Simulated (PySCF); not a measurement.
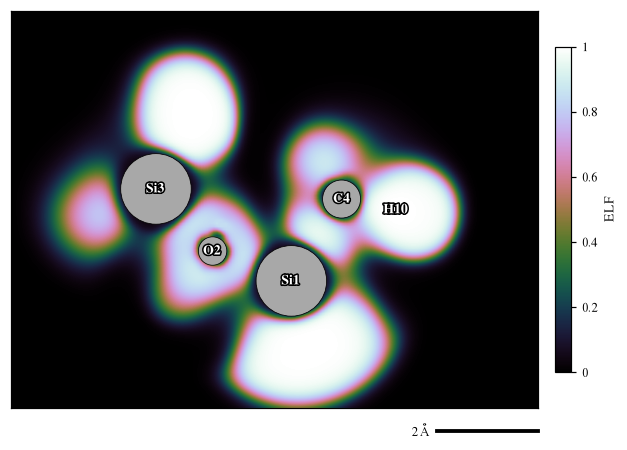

The picture shows: CH8OSi3 (SMILES [SiH3]C[Si]O[SiH3]). Electron localisation function on the plane of atoms Si1, O2 and Si3. Grey discs cover the atomic cores.

Geometry: PBE0-D3(BJ)/def2-SVP.

All numbers below come from PBE0/pcSseg-1, SCF density, gas phase, non-relativistic in PySCF 2.14.0.

Input

```
{"job": {"kind": "nmr", "xc": "PBE0", "basis": "pcSseg-1"}, "charge": 0, "multiplicity": 1}
Si    -1.039210     1.638442    -0.640896
O      0.006547     1.666152     0.660239
Si     0.862458     0.945253     1.894644
C     -1.319551    -0.242298    -0.832519
Si     0.178817    -1.180392    -1.484227
H      0.297328    -0.401561     2.215192
H      0.769781     1.813426     3.102615
H      2.288809     0.801822     1.486629
H     -1.584715    -0.688048     0.145269
H     -2.161261    -0.409426    -1.527466
H      1.272329    -1.173037    -0.463474
H     -0.154817    -2.600781    -1.809846
H      0.705369    -0.527014    -2.723680
```

Launched as:

```sh
OMP_NUM_THREADS=1 python cluster_run.py task.json out
```

What does the map show?

- The plane passes through Si, O, C and H nuclei.
- Si–O (1.67 Å): the ELF peaks at about 0.85 between the atoms: a shared but strongly polarised pair.
- C–Si (1.91 Å): the ELF peaks at about 0.95 between the atoms (a shared electron pair).
- C–H (1.10 Å): the ELF climbs to about 1 towards the hydrogen, as it does in any bond to H (an ordinary covalent bond to hydrogen).
- The ELF also peaks beside Si1 and O2, away from the bonds: lone-pair regions.

Cost: the PBE0/pcSseg-1 NMR shielding run behind this (13 atoms in its input) took 24 s of wall time on one thread of Arm Neoverse V1, with a peak memory of 0.73 GiB. The host was shared with other jobs.
